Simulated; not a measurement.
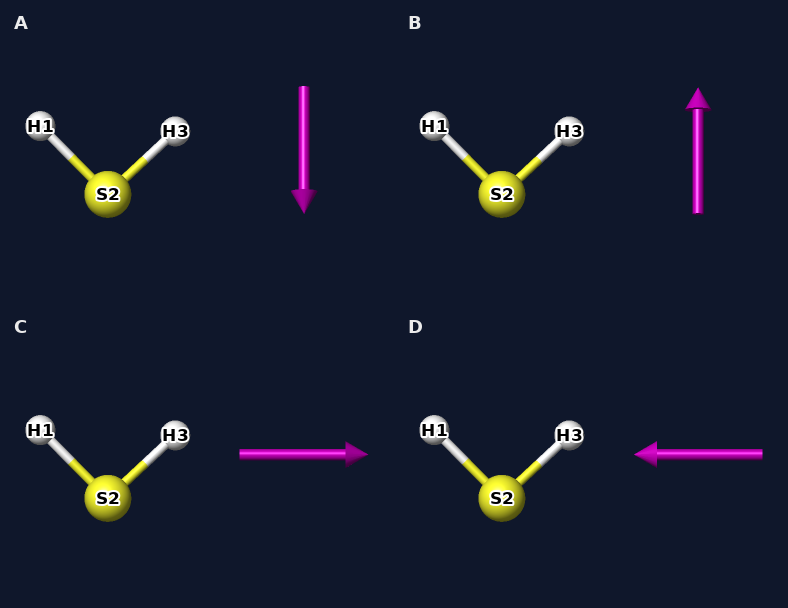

The same molecule four times, each with an arrow. The geometry was computed by an optimisation with PBE0-D4/def2-TZVP. Method: RKS PBE0-D4/def2-TZVP.

### Which arrow points along the dipole moment, from the negative to the positive end?

B. The dipole moment is 1.16 D; it points from the side of S2 to the side of H1, H3 (the outermost atoms at the two ends).

A run of the PBE0-D4/def2-TZVP vibrational analysis behind this (3 atoms in its input) took 0.7 s of wall time on 4 threads of Arm Neoverse V2. The host was shared, and the program was a development build.
